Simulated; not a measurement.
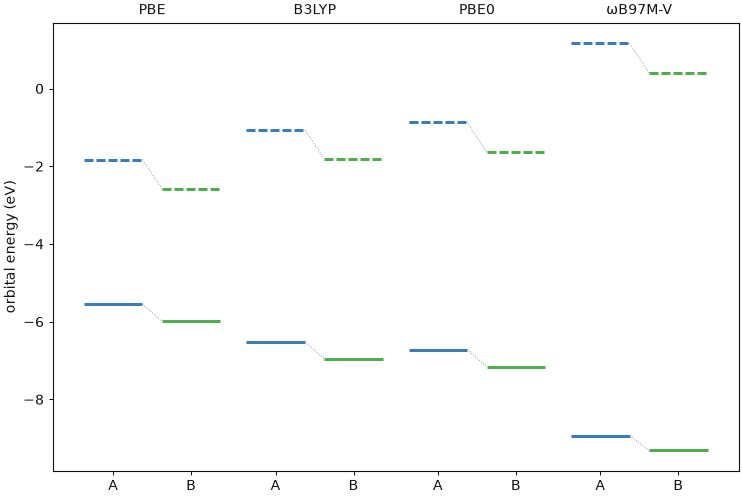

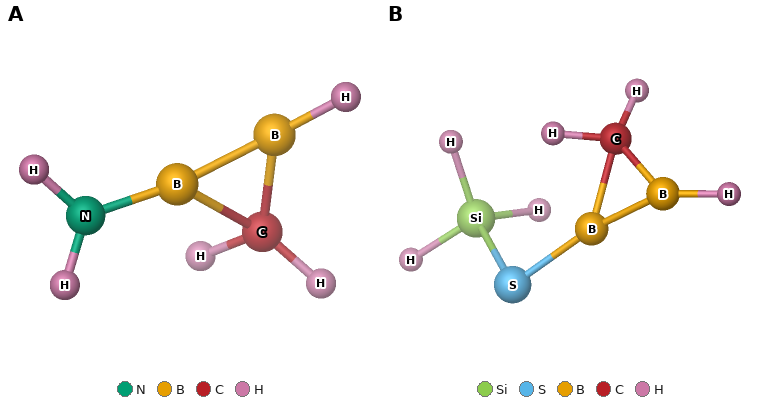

One change: A, CH₅B₂N (SMILES NB1BC1), becomes B, CH₆B₂SSi (SMILES [SiH3]SB1BC1). NH₂ on B is replaced by SiH₃S (bound through S). HOMO (solid) and LUMO (dashed) computed in def2-TZVPP at PBE0-D4/def2-TZVP geometries, both minima by their frequencies, gas phase. Empty levels above zero depend strongly on the basis.

Question: What does the change do to HOMO and LUMO?

Answer: PBE: the HOMO falls by 0.45 eV, the LUMO falls by 0.75 eV, and the separation goes from 3.72 to 3.41 eV. B3LYP: the HOMO falls by 0.43 eV, the LUMO falls by 0.74 eV, and the separation goes from 5.46 to 5.15 eV. PBE0: the HOMO falls by 0.44 eV, the LUMO falls by 0.77 eV, and the separation goes from 5.85 to 5.52 eV. ωB97M-V: the HOMO falls by 0.38 eV, the LUMO falls by 0.76 eV, and the separation goes from 10.09 to 9.71 eV.

Question: Do the functionals agree on the effect?

Answer: They agree on the direction for both levels; the HOMO shift lies between −0.45 and −0.38 eV and the LUMO shift between −0.77 and −0.74 eV, while the separations themselves differ by up to 6.4 eV between functionals.

Caveats: one conformer of each flexible molecule.
